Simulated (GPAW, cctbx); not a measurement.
# Where the spherical-atom model fails for Ti₃AlN

Ti₃AlN (space group Pm3̄m, No. 221), with a = 4.131 Å. X-ray intensities were simulated from a density by PBE in GPAW (a 550 eV cutoff and 6 × 6 × 6 k-points), with known thermal motion and noise (60,000 counts for the strongest reflection, and 1.5 % on top), and then refined in cctbx with spherical atoms, as is usual. The goodness of fit tells how far the misfit exceeds the noise, for three ranges of the data; d is the spacing of the reflecting planes.

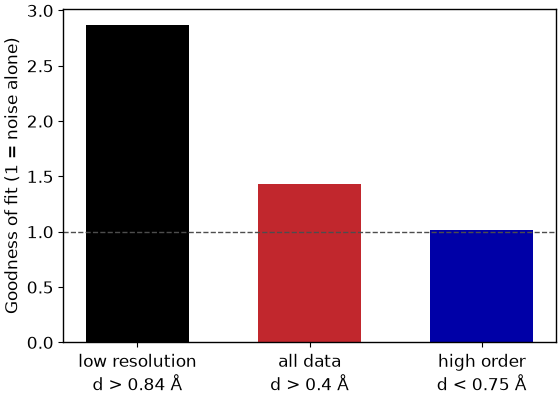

With the low-resolution data alone the goodness of fit is 2.9, with the high-order data 1.0. The shared and shifted outer electrons show at low angles; at high angles the cores do nearly all of the scattering, and they stay spherical. In all three fits the displacement parameters stay within 5 % or three standard uncertainties of the true ones.

```
          data  unique reflections  goodness of fit  R1 (%)
low resolution                  24             2.87    0.57
      all data                 154             1.43    0.54
    high order                 121             1.02    0.51
```

Whether Ti₃AlN takes this structure at room conditions isn't tested here.

Run times and hardware (Ti3AlN), on shared hosts:

| program | run | level | atoms | k-mesh | cutoff | hardware | runs | wall time |
| --- | --- | --- | --- | --- | --- | --- | --- | --- |
| GPAW | SCF and density | PBE | 5 | 6×6×6 | 550 eV | 4 MPI ranks of Arm Neoverse V2 | 1 | 11 s |
| cctbx | simulated reflections | – | – | – | – | 1 thread of Arm Neoverse V2 | 1 | 0.26 s |
| cctbx | refinement | – | – | – | – | 1 thread of Arm Neoverse V2 | 3 | 0.37 to 0.39 s each |

Each time is that of one step. Some steps read the files of earlier runs, which need not all be listed here.
